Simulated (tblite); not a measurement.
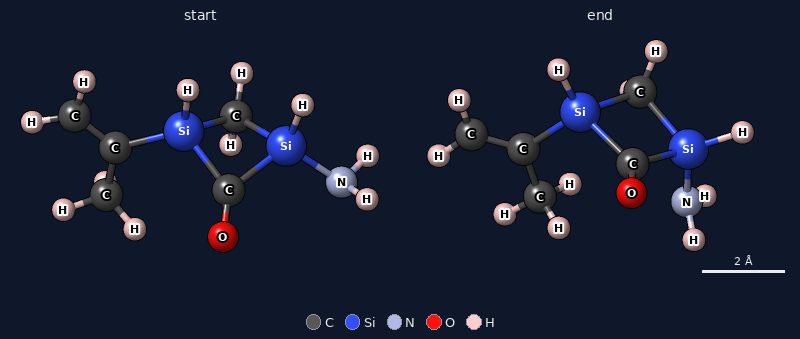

The structure of C$_{5}$H$_{11}$NOSi$_{2}$ before (left) and after (right) a relaxation, at one scale.

The picture is a ball-and-stick view, seen at a tilt.

These are results of GFN2-xTB geometry optimisation, gas phase in tblite, not measurements. 

### What changed between the two?

Over 163 geometry steps the energy falls by 0.936 eV. The largest move after the best rigid fit is that of an H atom, 2.28 Å. By element the largest moves are H 2.28 Å, O 1.64 Å, N 1.54 Å, C 0.92 Å, Si 0.58 Å. Among the contacts that change: Si–Si 2.535 → 2.857 Å, C–Si 1.867 → 1.959 Å, C–Si 1.817 → 1.886 Å, C–Si 1.872 → 1.923 Å. Among the angles between lasting bonds that change: H–C–H 117.5° → 105.9°, Si–C–Si 85.2° → 96.2°, Si–C–Si 85.8° → 93.9°. Among other motions, torsion angles change about C–Si by about 50°, C–Si by about 45°, C–Si by about 45°.

Run time: the GFN2-xTB geometry optimisation behind this (20 atoms in its input) took 6.1 s on one thread of Intel Xeon at 2.5 GHz, with a peak memory of 0.18 GiB. The host was shared with other jobs, which can slow a run.
